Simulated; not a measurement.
# BIr: a trial structure relaxed

Aim: relax BIr from this start, CuPt (L1_1) type (R-3m, No. 166), and see where it ends.

Program: an electronic-structure code. Level of theory: DFT PBE, scalar-relativistic, plane waves, PAW. These are calculated values, not measurements.

**1. The structure to begin with**

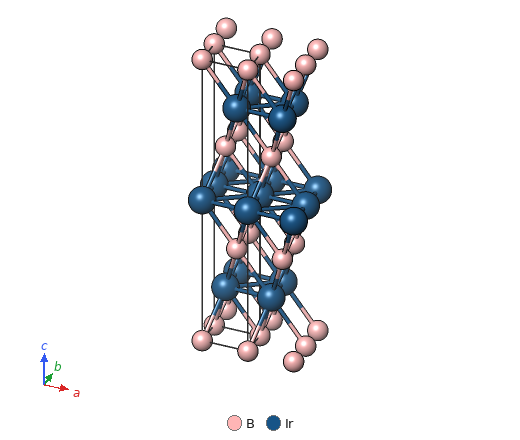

The starting structure, seen slightly off an axis (boron pink, iridium blue). 2×2×1 cells are drawn. Atoms on the faces are drawn again on the opposite ones. The cell drawn here is the conventional one.

As a file:

```
CELL_PARAMETERS angstrom
1.24624 0.71952 3.96952
-1.24624 0.71952 3.96952
0.00000 -1.43904 3.96952
ATOMIC_POSITIONS crystal
B 0.00000 0.00000 0.00000
Ir 0.50000 0.50000 0.50000
```

**2. Quick check of gap, pressure and forces**

Input file input.yaml:

```yaml
crystal:
  lattice:
    - [1.2462448361, 0.7195197916, 3.9695205891]
    - [-1.2462448361, 0.7195197916, 3.9695205891]
    - [0.0, -1.4390395832, 3.9695205891]
  atoms:
    - { symbol: B, position: [0.0, 0.0, 0.0] }
    - { symbol: Ir, position: [0.5, 0.5, 0.5] }
basis:
  ecutwfc: 420
kpoints:
  mp_grid: { grid: [12, 12, 12] }
hamiltonian:
  xc: pbe
scf:
  occupations: { method: gaussian, width: 0.1 }
  lower_state_search: "off"
output:
  forces: true
  stress: true
  eigenvalues: true
```

Run with:

```console
> dft run input.yaml --threads 1 --pin off --max-ram 2560MiB --backend cpu --events-out ev --progress --plain --runs-dir out
```

The program printed (excerpt; [...] marks lines left out):

```text
[...]
SCF converged after 6 iterations
Free energy (F): -12089.148182 eV
[...]
E sigma→0 (E₀):  -12089.144305 eV
Entropy (-TS):   -0.007753 eV (-3.877 meV/atom)
Fermi energy:    20.846410 eV
[...]
--- Forces (eV/Å), atoms counted from 1 ---
  atom   1  B      0.00000000    -0.00000000     0.00000000
  atom   2  Ir     0.00000000    -0.00000000     0.00000000
[...]
--- Stress (GPa, compression-positive) ---
       64.470001       0.000000       0.000000
        0.000000      64.470001       0.000000
        0.000000       0.000000     -53.990896
  P = ⅓ Tr σ = 24.9830 GPa (249.830 kbar)
--- Band table (eV; the first three rows and the last of 189) ---
  k-point 0: bands = ["-71.9751", "-28.7602", "-28.3237", "-28.3237", "7.5280", "12.3775", "16.8356", "16.8356", "16.9296", "20.9480", "20.9480", "25.0566", "28.4974", "28.4974"]
[...]
```

Wall time 2.6 s (1 thread of Intel Xeon Platinum 8488C (Sapphire Rapids), shared host); peak memory 0.36 GiB.

Read-out: pressure 25.0 GPa, largest force 0.00 eV/Å, gap on this mesh none (metal). With stress or forces this large, a rough relaxation on a coarse mesh goes ahead of the careful one.

**3. Rough relaxation on the coarse mesh**

Changes to input.yaml since step 2:

```diff
@@ -21 +21,6 @@
   eigenvalues: true
+relax:
+  adjacent_minimum: "off"
+  f_tol: 0.04
+  max_steps: 70
+  cell: { stress_tol: 0.4 }
```

Run with:

```console
> dft run input.yaml --threads 1 --pin off --max-ram 2560MiB --backend cpu --events-out ev --progress --plain --runs-dir out
```

The program printed:

```text
Warning: RAYON_NUM_THREADS=1 ignored (pool sized by the plan → 1); use --threads N
basis.fft_grid_basis auto: the FFT boxes are laid along the combinations [[1, 0, -1], [0, 1, -1], [0, 0, 1]] of the cell's own vectors, 2.492, 2.492 and 4.222 Å long. The dense box has 18×18×30 points. Along the cell's own vectors, as sized, it would have 30×30×30, 2.78 times as many. Of the 12 symmetry operations that the crystal satisfies within crystal.symmetry.tolerance (time reversal apart; of a slab, those that keep its plane) the dense box along the cell's own vectors carries 12, and the one as laid loses 8 of those. basis.fft_grid_basis: typed keeps the cell's own vectors: state it where this run's energies or levels are differenced outside the engine with another run's, or held beside a run that keeps those vectors.
Engine: dft, x86_64-unknown-linux-gnu
Pseudopotentials: kind: paw
Pseudopotential: B, paw, valence charge 3, recommended cutoff 420 eV (normal), B.paw
Pseudopotential: Ir, paw, valence charge 17, recommended cutoff 420 eV (normal), Ir.paw
Functional definition: PBE
  parameter kappa = 0.804
  parameter beta = 0.06672455060314922
  exchange = pbe_x(kappa = kappa, mu = beta*pi^2/3)
  correlation = pbe_c(beta = beta)
Crystal: 2 atoms, lattice volume = 21.357 Å³
Basis set: ecut = 420 eV, 391 PW (Γ), FFT grids on a1−a3, a2−a3, a3, exchange–correlation on 36×36×60 points (8 copies of the dense FFT grid, shifted against one another)
Bands: 14, of which v1, the nominal top of the filled ones, is band 10 counted from 1 (9 counted from 0)
Symmetry: 12 space group operations
Space group: R-3m (ITA 166), of the structure as read, at distance tolerance 2.8e-5 Å
k-points: 189 of 1728
Non-local potential: B, projectors of the file, l = 0: 2, l = 1: 2, l = 2: 1
Non-local potential: Ir, projectors of the file, l = 0: 3, l = 1: 2, l = 2: 2, l = 3: 1
PAW form: soft (Blöchl's): semilocal exchange-correlation on the pseudo side does not see the compensation charge
PAW one-centre angular grid: B, 110 points (default); XC on 64 Gauss nodes
PAW one-centre angular grid: Ir, 590 points (default); XC on 64 Gauss nodes
Initial density: superposition of atomic densities (neutral atoms: chi_scale 0, normalization atom), corrected by the library's trained network
Initial wavefunctions: pseudopotential atomic-orbital guess
Functional: x = pbe(κ = 0.804, μ = 0.2195149727645171), c = pbe(β = 0.06672455060314922)
SCF iter   1: F=—  HF=-12089.151707 eV  |F-HF|=—  |Δ(HF+E_count)|=         —  Δρ=9.42e-3  dr2=2.07e-2  ethr=1.77e-3  ⟨swp⟩=4.4  Hψ=12407  notcnv=0
preconditioner: auto → none  [metal: Δε(μ)=0.004 eV  Ē_g=9.537 eV  σ=0.100 eV  W_gap=0.02  n_scr=2 (ndim 8)  ℏωp=27.8 eV  f_vac=0.000  D(μ)=1.62/eV (n_scr^D=22)  sad-step TF]
SCF iter   2: F=—  HF=-12089.150892 eV  |F-HF|=—  |Δ(HF+E_count)|=   8.14e-4  Δρ=6.22e-3  dr2=1.43e-2  ethr=1.04e-4  ⟨swp⟩=1.0  Hψ=4158  notcnv=0
SCF iter   3: F=—  HF=-12089.148208 eV  |F-HF|=—  |Δ(HF+E_count)|=   2.68e-3  Δρ=7.84e-4  dr2=4.90e-5  ethr=7.17e-5  ⟨swp⟩=1.2  Hψ=2706  notcnv=0
SCF iter   4: F=—  HF=-12089.148183 eV  |F-HF|=—  |Δ(HF+E_count)|=   2.47e-5  Δρ=1.97e-4  dr2=1.02e-5  ethr=2.45e-7  ⟨swp⟩=2.0  Hψ=3807  notcnv=0
iter 5 did not close the SCF: its close was put off for the readings that it lacked (scf_convergence_deferred on its scf_iter line)
SCF iter   5: F=-12089.148182 eV  HF=-12089.148182 eV  |F-HF|=3.95e-8  |Δ(HF+E_count)|=   1.12e-6  Δρ=2.63e-5  dr2=5.74e-8  ethr=5.10e-8  ⟨swp⟩=2.2  Hψ=3541  notcnv=0
SCF iter   6: F=-12089.148182 eV  HF=-12089.148182 eV  |F-HF|=4.06e-10  |Δ(HF+E_count)|=   5.86e-8  Δρ=2.96e-6  dr2=1.09e-9  ethr=2.87e-10  ⟨swp⟩=2.6  Hψ=9260  notcnv=0
SCF 1 converged in 6 iterations: F = -12089.148182 eV  dr2 = 1.09e-9
relax step   1: F+E_penalty+E_count = -12089.14818194 eV  Δ(F+E_penalty+E_count) = +0.000e0 eV  max|allowed force component| = 1.430e-28 eV/Å  Δτ_max = 0.0000 Å  P = +24.983 GPa  Ω = 21.357 Å³  (6 SCF iters, dr2 threshold 1.00e-7 eV, accepted)
Crystal: 2 atoms, lattice volume = 22.249 Å³
Basis set: ecut = 420 eV, 445 PW (Γ), FFT grids on a1−a3, a2−a3, a3, exchange–correlation on 36×36×60 points (8 copies of the dense FFT grid, shifted against one another)
Initial density: handed on by an earlier stage of this run
Initial wavefunctions: those handed on with the density
iter 1 solved again at ethr=2.74e-4 eV; its pass at ethr=3.10e-3 eV (dr2=5.49e-2 eV) is discarded
SCF iter   1: F=—  HF=-12090.034019 eV  |F-HF|=—  |Δ(HF+E_count)|=         —  Δρ=1.30e-2  dr2=5.39e-2  ethr=2.74e-4  ⟨swp⟩=1.0  Hψ=18187  notcnv=0
preconditioner: auto → none  [metal: Δε(μ)=0.026 eV  Ē_g=9.297 eV  σ=0.100 eV  W_gap=0.14  n_scr=2 (ndim 8)  ℏωp=27.3 eV  f_vac=0.000  D(μ)=0.93/eV (n_scr^D=2)]
SCF iter   2: F=—  HF=-12090.025523 eV  |F-HF|=—  |Δ(HF+E_count)|=   8.50e-3  Δρ=4.62e-3  dr2=3.71e-3  ethr=2.69e-4  ⟨swp⟩=1.0  Hψ=2647  notcnv=0
SCF iter   3: F=—  HF=-12090.025075 eV  |F-HF|=—  |Δ(HF+E_count)|=   4.48e-4  Δρ=1.23e-3  dr2=2.02e-4  ethr=1.86e-5  ⟨swp⟩=1.0  Hψ=2651  notcnv=0
SCF iter   4: F=—  HF=-12090.025073 eV  |F-HF|=—  |Δ(HF+E_count)|=   1.81e-6  Δρ=1.22e-4  dr2=1.61e-6  ethr=1.01e-6  ⟨swp⟩=1.2  Hψ=2725  notcnv=0
SCF iter   5: F=—  HF=-12090.025081 eV  |F-HF|=—  |Δ(HF+E_count)|=   7.59e-6  Δρ=1.91e-5  dr2=6.97e-8  ethr=8.06e-9  ⟨swp⟩=2.0  Hψ=3718  notcnv=0
SCF iter   6: F=-12090.025081 eV  HF=-12090.025081 eV  |F-HF|=2.05e-9  |Δ(HF+E_count)|=   7.22e-9  Δρ=4.20e-6  dr2=3.73e-9  ethr=3.48e-10  ⟨swp⟩=2.5  Hψ=8712  notcnv=0
SCF 2 converged in 6 iterations: F = -12090.025081 eV  dr2 = 3.73e-9
relax step   2: F+E_penalty+E_count = -12090.02508096 eV  Δ(F+E_penalty+E_count) = -8.769e-1 eV  max|allowed force component| = 4.418e-29 eV/Å  Δτ_max = 0.0000 Å  P = -1.656 GPa  Ω = 22.249 Å³  energy of the carried Pulay correction = -1.070e-3 eV  (6 SCF iters, dr2 threshold 2.00e-7 eV, accepted)
Crystal: 2 atoms, lattice volume = 21.615 Å³
Basis set: ecut = 420 eV, 425 PW (Γ), FFT grids on a1−a3, a2−a3, a3, exchange–correlation on 36×36×60 points (8 copies of the dense FFT grid, shifted against one another)
iter 1 solved again at ethr=3.31e-4 eV; its pass at ethr=3.10e-3 eV (dr2=6.62e-2 eV) is discarded
SCF iter   1: F=—  HF=-12090.429449 eV  |F-HF|=—  |Δ(HF+E_count)|=         —  Δρ=1.36e-2  dr2=6.62e-2  ethr=3.31e-4  ⟨swp⟩=1.0  Hψ=16630  notcnv=0
preconditioner: auto → none  [metal: Δε(μ)=0.005 eV  Ē_g=9.715 eV  σ=0.100 eV  W_gap=0.03  n_scr=2 (ndim 8)  ℏωp=27.7 eV  f_vac=0.000  D(μ)=0.79/eV (n_scr^D=2)]
SCF iter   2: F=—  HF=-12090.418321 eV  |F-HF|=—  |Δ(HF+E_count)|=   1.11e-2  Δρ=5.68e-3  dr2=1.01e-2  ethr=3.31e-4  ⟨swp⟩=1.0  Hψ=2647  notcnv=0
SCF iter   3: F=—  HF=-12090.416153 eV  |F-HF|=—  |Δ(HF+E_count)|=   2.17e-3  Δρ=6.41e-4  dr2=1.21e-4  ethr=5.07e-5  ⟨swp⟩=1.1  Hψ=2681  notcnv=0
SCF iter   4: F=—  HF=-12090.416140 eV  |F-HF|=—  |Δ(HF+E_count)|=   1.21e-5  Δρ=1.18e-4  dr2=1.24e-6  ethr=6.04e-7  ⟨swp⟩=1.4  Hψ=2835  notcnv=0
iter 5 did not close the SCF: its close was put off for the readings that it lacked (scf_convergence_deferred on its scf_iter line)
SCF iter   5: F=-12090.416141 eV  HF=-12090.416141 eV  |F-HF|=4.64e-8  |Δ(HF+E_count)|=   1.07e-6  Δρ=1.49e-5  dr2=5.86e-8  ethr=6.19e-9  ⟨swp⟩=2.1  Hψ=3701  notcnv=0
SCF iter   6: F=-12090.416141 eV  HF=-12090.416141 eV  |F-HF|=3.62e-10  |Δ(HF+E_count)|=   1.18e-8  Δρ=1.75e-6  dr2=5.88e-10  ethr=2.93e-10  ⟨swp⟩=2.1  Hψ=8430  notcnv=0
SCF 3 converged in 6 iterations: F = -12090.416141 eV  dr2 = 5.88e-10
relax step   3: F+E_penalty+E_count = -12090.41614147 eV  Δ(F+E_penalty+E_count) = -3.911e-1 eV  max|allowed force component| = 2.335e-28 eV/Å  Δτ_max = 0.0000 Å  P = +2.184 GPa  Ω = 21.615 Å³  energy of the carried Pulay correction = -5.935e-4 eV  (6 SCF iters, dr2 threshold 2.00e-7 eV, accepted)
[... from here on, the SCF cycles and remarks between the steps are left out ...]
relax step   4: F+E_penalty+E_count = -12090.69106254 eV  Δ(F+E_penalty+E_count) = -2.749e-1 eV  max|allowed force component| = 4.155e-29 eV/Å  Δτ_max = 0.0000 Å  P = +5.117 GPa  Ω = 21.201 Å³  energy of the carried Pulay correction = -3.298e-4 eV  (6 SCF iters, dr2 threshold 2.00e-7 eV, accepted)
relax step   5: F+E_penalty+E_count = -12090.83665976 eV  Δ(F+E_penalty+E_count) = -1.456e-1 eV  max|allowed force component| = 1.893e-29 eV/Å  Δτ_max = 0.0000 Å  P = -1.774 GPa  Ω = 21.605 Å³  energy of the carried Pulay correction = -9.264e-4 eV  (6 SCF iters, dr2 threshold 2.00e-7 eV, accepted)
relax step   6: F+E_penalty+E_count = -12090.84479100 eV  Δ(F+E_penalty+E_count) = -8.131e-3 eV  max|allowed force component| = 8.415e-30 eV/Å  Δτ_max = 0.0000 Å  P = +0.666 GPa  Ω = 21.456 Å³  energy of the carried Pulay correction = -8.495e-4 eV  (6 SCF iters, dr2 threshold 2.00e-7 eV, accepted)
relax step   7: F+E_penalty+E_count = -12090.84520784 eV  Δ(F+E_penalty+E_count) = -4.168e-4 eV  max|allowed force component| = 2.314e-29 eV/Å  Δτ_max = 0.0000 Å  P = -0.053 GPa  Ω = 21.501 Å³  energy of the carried Pulay correction = -8.792e-4 eV  (6 SCF iters, dr2 threshold 2.00e-7 eV, accepted)
relax step   8: F+E_penalty+E_count = -12090.86011461 eV  Δ(F+E_penalty+E_count) = -1.491e-2 eV  max|allowed force component| = 6.311e-30 eV/Å  Δτ_max = 0.0000 Å  P = +1.146 GPa  Ω = 21.501 Å³  stress off target by 1.84e0 GPa  SCF on the basis re-selected at this cell (its energy is not comparable with the rows above)  (6 SCF iters)
relax step   9: F+E_penalty+E_count = -12090.86132694 eV  Δ(F+E_penalty+E_count) = -1.212e-3 eV  max|allowed force component| = 1.683e-29 eV/Å  Δτ_max = 0.0000 Å  P = -1.067 GPa  Ω = 21.681 Å³  energy of the carried Pulay correction = -1.878e-4 eV  (6 SCF iters, dr2 threshold 2.00e-7 eV, accepted)
relax step  10: F+E_penalty+E_count = -12090.86168794 eV  Δ(F+E_penalty+E_count) = -3.610e-4 eV  max|allowed force component| = 6.311e-30 eV/Å  Δτ_max = 0.0000 Å  P = +0.051 GPa  Ω = 21.598 Å³  energy of the carried Pulay correction = -1.026e-4 eV  (6 SCF iters, dr2 threshold 2.00e-7 eV, accepted)
iter 1 solved again at ethr=7.91e-9 eV; its pass at ethr=3.10e-3 eV (dr2=1.58e-6 eV) is discarded
SCF iter   1: F=—  HF=-12090.861775 eV  |F-HF|=—  |Δ(HF+E_count)|=         —  Δρ=1.30e-4  dr2=1.04e-7  ethr=7.91e-9  ⟨swp⟩=3.2  Hψ=20437  notcnv=0
preconditioner: auto → none  [metal: Δε(μ)=0.023 eV  Ē_g=10.152 eV  σ=0.100 eV  W_gap=0.13  n_scr=8 (ndim 8)  ℏωp=27.7 eV  f_vac=0.000  D(μ)=1.02/eV (n_scr^D=14)]
SCF iter   2: F=—  HF=-12090.861782 eV  |F-HF|=—  |Δ(HF+E_count)|=   7.11e-6  Δρ=6.49e-5  dr2=2.39e-8  ethr=5.18e-10  ⟨swp⟩=1.0  Hψ=2647  notcnv=0
iter 3 did not close the SCF: its close was put off for the readings that it lacked (scf_convergence_deferred on its scf_iter line)
SCF iter   3: F=-12090.861784 eV  HF=-12090.861784 eV  |F-HF|=2.90e-9  |Δ(HF+E_count)|=   1.82e-6  Δρ=2.77e-6  dr2=2.17e-10  ethr=1.19e-10  ⟨swp⟩=1.7  Hψ=3427  notcnv=0
iter 4 did not close the SCF: its close was put off for the readings that it lacked (scf_convergence_deferred on its scf_iter line)
SCF iter   4: F=-12090.861784 eV  HF=-12090.861784 eV  |F-HF|=1.27e-11  |Δ(HF+E_count)|=   2.96e-9  Δρ=2.94e-7  dr2=4.50e-12  ethr=1.08e-12  ⟨swp⟩=2.3  Hψ=4175  notcnv=0
iter 5 did not close the SCF: its close was put off for the readings that it lacked (scf_convergence_deferred on its scf_iter line)
SCF iter   5: F=-12090.861784 eV  HF=-12090.861784 eV  |F-HF|=7.28e-12  |Δ(HF+E_count)|=  2.00e-11  Δρ=3.05e-8  dr2=4.48e-14  ethr=1.00e-12  ⟨swp⟩=1.0  Hψ=2646  notcnv=0
iter 6 did not close the SCF: its close was put off for the readings that it lacked (scf_convergence_deferred on its scf_iter line)
SCF iter   6: F=-12090.861784 eV  HF=-12090.861784 eV  |F-HF|=3.64e-12  |Δ(HF+E_count)|=  3.64e-12  Δρ=5.33e-9  dr2=2.73e-15  ethr=1.00e-12  ⟨swp⟩=1.0  Hψ=2646  notcnv=0
SCF iter   7: F=-12090.861784 eV  HF=-12090.861784 eV  |F-HF|=1.82e-12  |Δ(HF+E_count)|=  1.82e-12  Δρ=7.16e-10  dr2=3.89e-17  ethr=1.00e-12  ⟨swp⟩=1.0  Hψ=6048  notcnv=0
SCF 11 converged in 7 iterations: F = -12090.861784 eV  dr2 = 3.89e-17
relax step  11: F+E_penalty+E_count = -12090.86178428 eV  Δ(F+E_penalty+E_count) = -9.634e-5 eV  max|allowed force component| = 1.052e-29 eV/Å  Δτ_max = 0.0000 Å  P = +0.046 GPa  Ω = 21.598 Å³  stress off target by 5.50e-2 GPa  SCF on the basis re-selected at this cell (its energy is not comparable with the rows above)  (7 SCF iters)
basis re-selected at this cell: Δ(F+E_penalty+E_count) = -9.634e-5 eV, ΔP = -0.004 GPa vs the last step (what re-selecting the basis moved, of the pressure what is left beyond the Pulay correction that the steps carried, after the strain that the cell walked since its last selection, with what the two solves' SCF thresholds leave and, on support functions, any second-order correction that the steps lacked; it is no measure of the basis error at this ecutwfc). This SCF's stress stands 5.50e-2 GPa from its target on what of the cell is left free (relax.cell.stress_tol is 4.00e-1 GPa) and its largest allowed force component is 1.05e-29 eV/Å (relax.f_tol is 4.00e-2 eV/Å): within both
SCF converged after 7 iterations
Free energy (F): -12090.861784 eV
Harris-Foulkes:  -12090.861784 eV  (|F-HF|=1.82e-12)
Internal energy: -12090.856699 eV  (E = F + TS)
E sigma→0 (E₀):  -12090.859242 eV
Entropy (-TS):   -0.005085 eV (-2.542 meV/atom)
Fermi energy:    20.397216 eV
--- Per-component energies (eV) ---
  E_band       = -133.225673
  E_kinetic    = 670.760699
  E_local      = -1396.737297  (includes V_loc(G=0)·N_el)
  E_nonlocal   = 84.597681
  E_hartree    = 540.531428
  E_xc         = -299.867521
  E_vxc        = -337.990295  (∫ρ·V_xc dr)
  E_paw        = -9302.216013  (= ΣΔE_a)
  E_vpaw       = -234.919389  (= ΣTr[D̂ρ^β])
  E_aug_tail   = 0.000073  (compensation charges beyond the density's cutoff)
  E_ewald      = -2387.925750
  E_smearing   = -0.005085  (= −TS)
  E_closure    = 0.000000  (closes the sum)
  Σ components = -12090.861784   (vs F -12090.861784, Δ=0.00e0)
--- Forces (eV/Å), atoms counted from 1 ---
  atom   1  B     -0.00000000     0.00000000     0.00000000
  atom   2  Ir    -0.00000000     0.00000000    -0.00000000
  max |Σ_I F_I| component: 1.68e-29 eV/Å
--- Stress (GPa, compression-positive) ---
        0.054978       0.000000       0.000000
        0.000000       0.054978       0.000000
       -0.000000       0.000000       0.029065
  P = ⅓ Tr σ = 0.0463 GPa (0.463 kbar)
--- Band table (eV; the first three rows and the last of 189) ---
  k-point 0: bands = ["-72.2532", "-29.1499", "-29.0015", "-29.0015", "7.2445", "14.7120", "16.8078", "16.8078", "18.5362", "18.5362", "19.8792", "24.4321", "24.4321", "31.7708"]
  k-point 1: bands = ["-72.2515", "-29.1474", "-29.0293", "-29.0080", "7.4554", "14.8361", "16.5002", "16.9979", "17.7273", "18.2796", "20.8783", "24.2650", "24.7741", "31.8461"]
  k-point 2: bands = ["-72.2469", "-29.1406", "-29.1043", "-29.0256", "8.0642", "14.9460", "15.9617", "16.8163", "17.4877", "17.7493", "21.9116", "24.3112", "25.5992", "31.8835"]
  k-point 188: bands = ["-72.2519", "-29.2094", "-29.0043", "-29.0043", "10.7878", "11.3307", "15.9588", "15.9588", "18.5340", "18.8507", "18.8507", "28.2778", "28.2778", "30.7684"]
--- Relaxed structure (9 steps of the walk, 9 accepted, 2 SCFs on fresh bases) ---
  F+E_penalty+E_count = -12090.86178428 eV   max|allowed force component| = 1.052e-29 eV/Å   (the final SCF, on the basis selected at the relaxed cell)
  cell:  # Å, volume = 21.5977 Å³
    - [1.4175465886478058, 0.8184209045446461, 3.1027218382907886]
    - [-1.4175465886478058, 0.8184209045446461, 3.1027218382907886]
    - [2.7266261906237465e-34, -1.6368418090892927, 3.1027218382907886]
  atoms:
    - { symbol: B, position: [-2.904712656748255e-34, -2.4861704798862408e-34, -2.6954415683172473e-34] }
    - { symbol: Ir, position: [0.49999999999999994, 0.49999999999999994, 0.5] }
```

Run time: 31 s. Hardware: 1 thread of Intel Xeon Platinum 8488C (Sapphire Rapids), shared host; peak memory 0.39 GiB.

Step by step:

| step | E - E(step 1) (eV/cell) | largest force component (eV/Å) | pressure (GPa) | volume (Å³) |
| --- | --- | --- | --- | --- |
| 1 | 0.0000 | 0.0000 | 24.98 | 21.36 |
| 2 | -0.8769 | 0.0000 | -1.66 | 22.25 |
| 3 | -1.2680 | 0.0000 | 2.18 | 21.61 |
| 4 | -1.5429 | 0.0000 | 5.12 | 21.20 |
| 5 | -1.6885 | 0.0000 | -1.77 | 21.61 |
| 6 | -1.6966 | 0.0000 | 0.67 | 21.46 |
| 7 | -1.6970 | 0.0000 | -0.05 | 21.50 |
| 8 | -1.7119 | 0.0000 | 1.15 | 21.50 |
| 9 | -1.7131 | 0.0000 | -1.07 | 21.68 |
| 10 | -1.7135 | 0.0000 | 0.05 | 21.60 |
| 11 | -1.7136 | 0.0000 | 0.05 | 21.60 |

Step 1 is the start. Steps 8, 11 each repeat the geometry before them on a plane-wave basis chosen anew, so the energy can jump there without any move.

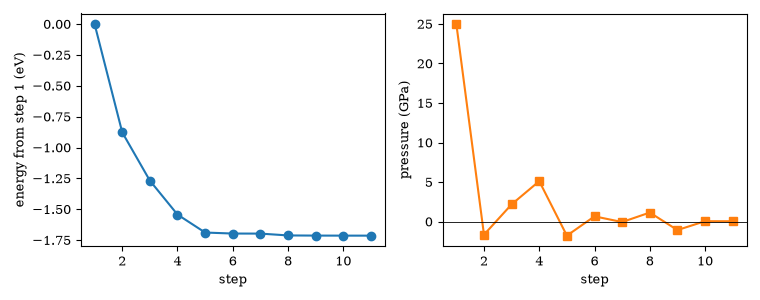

Energy and pressure along the relaxation.

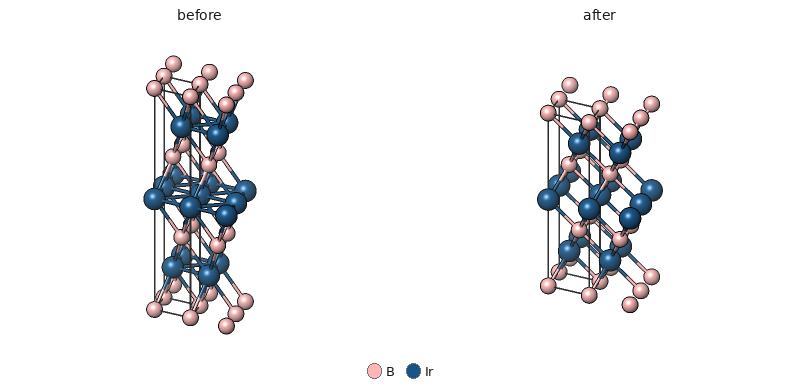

Before and after, at one scale.

Lengths and angles in the start's conventional setting:

|  | before | after | change |
| --- | --- | --- | --- |
| a (Å) | 2.492 | 2.835 | +13.7 % |
| b (Å) | 2.492 | 2.835 | +13.7 % |
| c (Å) | 11.909 | 9.308 | -21.8 % |
| volume (Å³/atom) | 10.68 | 10.80 | +1.1 % |
| shortest distance (Å) | 2.452 | 2.255 | -8.0 % |
| space group (0.01 Å) | R-3m | R-3m | same |

The run keeps the 12 symmetry operations of the start, so it could not have lowered the symmetry.

(Part 1 of 2 ends here.)
